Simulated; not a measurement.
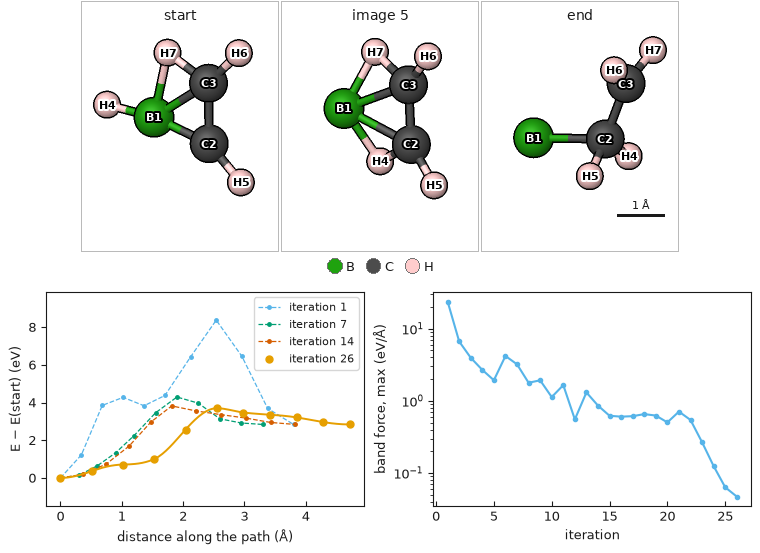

NEB run on C$_{2}$H$_{4}$B (charge +1). Images are numbered from 0 (start) to 10 (end). The plot follows the band through its iterations. The picture is a ball-and-stick view, seen at a tilt.

Method: RKS PBE0-D4/def2-SVPD. Set-up: 9 movable images; climbing image; force threshold 0.05 eV/Å; iteration limit 60; starting path through a guess of the saddle point.

Q: Did the band converge, and can the barrier be trusted?

A: The result is final at these settings. The band converged in 26 iterations. The largest component of the band force went from 24 to 0.047 eV/Å. The climbing image converged on the top of the path. Its vibrational analysis gives one imaginary mode (798i cm⁻¹), as a transition state must have. The first iteration put the highest image at 8.37 eV. Forward barrier 3.70 eV, backward barrier 0.86 eV, with image 5 at the top; the reaction energy is +2.84 eV.

Wall-clock times: PBE0-D4/def2-SVPD vibrational analysis, 20 s; PBE0-D4/def2-SVPD path search (7 atoms), 2.8 min. They ran on 2 threads of Intel Xeon Platinum 8488C (Sapphire Rapids). This isn't a like-for-like benchmark. The hosts were shared, and the program was a development build.
